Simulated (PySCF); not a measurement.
# quartet SiNH4 at 3 levels

Wanted: a comparison of 3 runs (UPBE/STO-3G, UCISD/STO-3G, UCCSD(T)/STO-3G) of quartet SiNH4. Input form: a Python script.

The results are computed with PySCF 2.14.0.

8 further runs of the same task are left out: 8 set aside as unsound or not needed.

## 1. The structure to begin with

SiNH4 has 6 atoms, charge 0, and is taken as a quartet. SMILES of the parent species: `[NH][SiH3]`. Geometry: relaxed at PBE0-D4/def2-TZVP. That shape belongs to the parent species and isn't relaxed for this state.

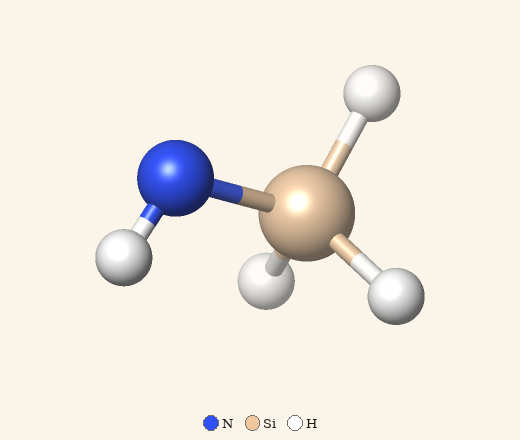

Viewed from a chosen angle; nitrogen blue, silicon light orange, hydrogen white.

## 2. A single-point energy at UPBE/STO-3G (run 1)

File calc.py:

```python
from pyscf import gto, dft

mol = gto.M(
    atom='''
N        0.592100      -0.835200       0.909500
Si      -0.203700       0.347600      -0.110000
H        0.922800      -1.640700       0.372700
H       -1.310600      -0.282300      -0.885500
H        0.789500       0.911800      -1.068900
H       -0.748100       1.434800       0.736200
''',
    spin=3,
    max_memory=1860,
    basis='sto-3g',
    verbose=3,
)

mf = dft.UKS(mol, xc='pbe')
mf.grids.level = 5
mf.conv_tol = 1e-10
mf.kernel()
if not mf.converged:
    mf = mf.newton().run(mf.mo_coeff, mf.mo_occ)

e_final = mf.e_tot
print('E = %.10f Eh' % e_final)
```

Launch:

```console
$ OMP_NUM_THREADS=1 python calc.py
```

Standard output:

```text
WARN: HOMO 0.166939801674974 >= LUMO -0.279460434002345

WARN: HOMO 0.251309637358351 >= LUMO -0.0778215099488141

WARN: HOMO 0.224459173976301 >= LUMO -0.136943162943412

WARN: HOMO 0.235243020066736 >= LUMO -0.12291982288165

WARN: HOMO 0.234702809558445 >= LUMO -0.125053098701483

WARN: HOMO 0.233672188884034 >= LUMO -0.122797871403845

WARN: HOMO 0.232386474089786 >= LUMO -0.12299369234243

WARN: HOMO 0.232628439154145 >= LUMO -0.122834590049446

WARN: HOMO 0.232601833354595 >= LUMO -0.122831034543382

WARN: HOMO 0.232607504765358 >= LUMO -0.122829358712947

WARN: HOMO 0.23260719306127 >= LUMO -0.122829876214714

WARN: HOMO 0.232605674199038 >= LUMO -0.122831301006312

WARN: HOMO 0.232606191275652 >= LUMO -0.122830485545873

WARN: HOMO 0.232605803070673 >= LUMO -0.122831183345194

converged SCF energy = -341.891766212977  <S^2> = 3.7510669  2S+1 = 4.0005334
E = -341.8917662130 Eh
```

It took 6.6 s on 1 thread of Intel Xeon Platinum 8375C at 2.90GHz (Ice Lake), shared host; peak memory 0.2 GiB.

## 3. A single-point energy at UCISD/STO-3G (run 2)

File mol.xyz:

```xyz
6

N      0.592100    -0.835200     0.909500
Si    -0.203700     0.347600    -0.110000
H      0.922800    -1.640700     0.372700
H     -1.310600    -0.282300    -0.885500
H      0.789500     0.911800    -1.068900
H     -0.748100     1.434800     0.736200
```

File input.py:

```python
from pyscf import gto, ci

mol = gto.M(
    atom='mol.xyz',
    spin=3,
    verbose=3,
    basis='sto-3g',
    max_memory=1860,
)

mf = mol.UHF()
mf.conv_tol = 1e-10
mf.kernel()
if not mf.converged:
    mf = mf.newton().run(mf.mo_coeff, mf.mo_occ)

cisd = ci.CISD(mf, frozen=6)
cisd.kernel()
etot = cisd.e_tot
print('Final energy', etot)
```

Launch:

```console
$ OMP_NUM_THREADS=1 python input.py
```

Standard output:

```text
WARN: HOMO 0.355541603870528 >= LUMO -0.273418855681926

WARN: HOMO 0.132783212673701 >= LUMO 0.113819560881925

converged SCF energy = -341.281306827531  <S^2> = 3.7574686  2S+1 = 4.0037326
E(UCISD) = -341.3631764873768  E_corr = -0.08186965984624142
Final energy -341.3631764873768
```

It took 0.76 s on 1 thread of Intel Xeon Platinum 8375C at 2.90GHz (Ice Lake), shared host; peak memory 0.12 GiB.

## 4. A single-point energy at UCCSD(T)/STO-3G (run 3)

File job.py:

```python
from pyscf import gto, scf, cc

mol = gto.M(
    atom=[
    ('N', (0.592100, -0.835200, 0.909500)),
    ('Si', (-0.203700, 0.347600, -0.110000)),
    ('H', (0.922800, -1.640700, 0.372700)),
    ('H', (-1.310600, -0.282300, -0.885500)),
    ('H', (0.789500, 0.911800, -1.068900)),
    ('H', (-0.748100, 1.434800, 0.736200)),
],
    verbose=4,
    charge=0,
    spin=3,
    basis='sto-3g',
    max_memory=1860,
)

calc0 = scf.UHF(mol)
calc0.conv_tol = 1e-10
calc0.kernel()
if not calc0.converged:
    calc0 = calc0.newton().run(calc0.mo_coeff, calc0.mo_occ)

mycc = cc.CCSD(calc0, frozen=6)
mycc.kernel()
e_t = mycc.ccsd_t()
etot = mycc.e_tot + e_t
print('Final energy', etot)
```

Launch:

```console
$ OMP_NUM_THREADS=1 python job.py
```

Standard output:

```text
PySCF version 2.14.0

[... 41 lines left out ...]
WARN: HOMO 0.355541603870528 >= LUMO -0.273418855681926
[... 5 lines left out ...]
WARN: HOMO 0.132783212673701 >= LUMO 0.113819560881925
[... 58 lines left out ...]
converged SCF energy = -341.281306827531  <S^2> = 3.7574686  2S+1 = 4.0037326
[... 12 lines left out ...]
Init t2, MP2 energy = -0.0549760326775923
[... 20 lines left out ...]
UCCSD converged
[... 2 lines left out ...]
Final energy -341.36797154453126
```

It took 0.74 s on 1 thread of Intel Xeon Platinum 8375C at 2.90GHz (Ice Lake), shared host; peak memory 0.1 GiB.

## 5. The series

```
run            level  integration grid  frozen core orbitals  energy (Eh)  dipole moment (D) of the reference   ⟨S²⟩  wall time
  1      UPBE/STO-3G                 5                     –  -341.891766                                1.54  3.751      6.6 s
  2     UCISD/STO-3G                 –                     6  -341.363176                                2.95  3.757     0.76 s
  3  UCCSD(T)/STO-3G                 –                     6  -341.367972                                2.95  3.757     0.74 s
```

## 6. Summary of results

| quantity | value |
| --- | --- |
| run 3: total energy | -341.36797 Eh |
| run 3: dipole moment (Hartree–Fock density) | 2.95 D |
| run 3: correlation energy (6 core orbitals frozen) | -86.7 mEh |
| run 3: (T) correction | -0.81 mEh |
| run 3: ⟨S²⟩ of the reference determinant | 3.757 |
| run 3: T1 diagnostic | 0.014 |

What this shows: In runs 1, 2, 3 the basis is minimal, so the values are rough. All runs together took 8.1 s, the longest 6.6 s.
